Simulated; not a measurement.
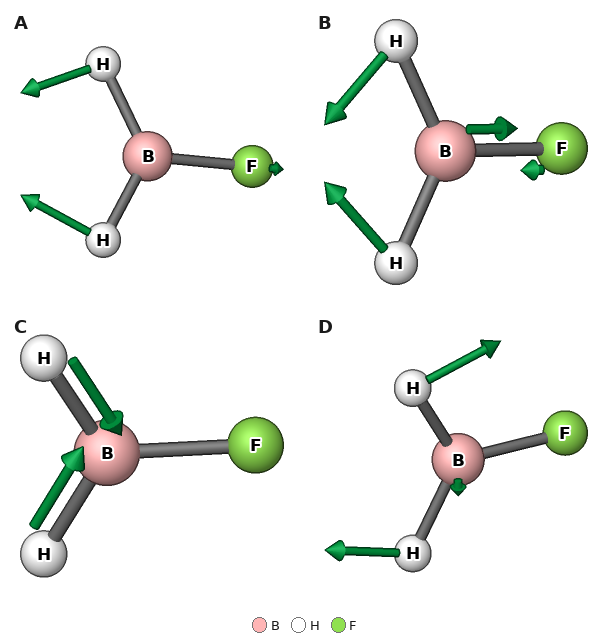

4 normal modes of one molecule or complex, as arrows. Harmonic vibrations computed with RKS PBE0-D4/def2-TZVP at a stationary point of the same level.

**Match the panels to the wavenumbers 1017 cm⁻¹, 1180 cm⁻¹, 1363 cm⁻¹, 2573 cm⁻¹.**

A: 1180 cm⁻¹
B: 1363 cm⁻¹
C: 2573 cm⁻¹, in-phase stretching of 2 B–H bonds
D: 1017 cm⁻¹, F–B–H bending

The PBE0-D4/def2-TZVP vibrational analysis behind this (4 atoms in its input) took 2.3 s of wall time on 2 threads of Arm Neoverse V2. The host was shared, so the time is rough. The program was a development build.
